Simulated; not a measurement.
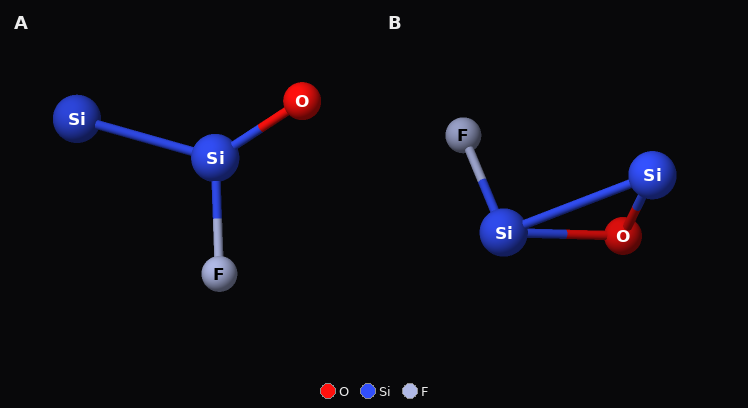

2 stationary structures of one formula. Charge −1, singlet. Geometries: PBE0-D4/def2-TZVPD. Electronic energies: RHF-CCSD(T) (frozen core)/def2-TZVPPD, without zero-point energy. No frequency run is at hand to confirm each as a minimum.

> Which structure is the most stable?

B is lowest (C1); A lies 0.722 eV above it (Cs).

Give E(B) − E(A) in eV at these levels too: RHF-CCSD(T) (frozen core)/def2-TZVPPD; B3LYP-D4/def2-TZVPPD; PBE0-D4/def2-TZVPD; r2SCAN-D4/def2-TZVPPD; PBE-D4/def2-TZVPPD; PBE0-D4/def2-TZVPPD; ωB97M-V/def2-TZVPPD.

```
                                level  E(B) − E(A) (eV)
RHF-CCSD(T) (frozen core)/def2-TZVPPD            −0.722
                 B3LYP-D4/def2-TZVPPD            −0.773
                   PBE0-D4/def2-TZVPD            −0.813
                r2SCAN-D4/def2-TZVPPD            −0.787
                   PBE-D4/def2-TZVPPD            −0.833
                  PBE0-D4/def2-TZVPPD            −0.812
                  ωB97M-V/def2-TZVPPD            −0.891
```

Time and hardware: 14 timed runs behind this (inputs of 4 atoms) needed 2.5 to 51 s of wall time each (median 6.8 s), on 2 threads of Arm Neoverse V1. The hosts were shared, and the program was a development build.
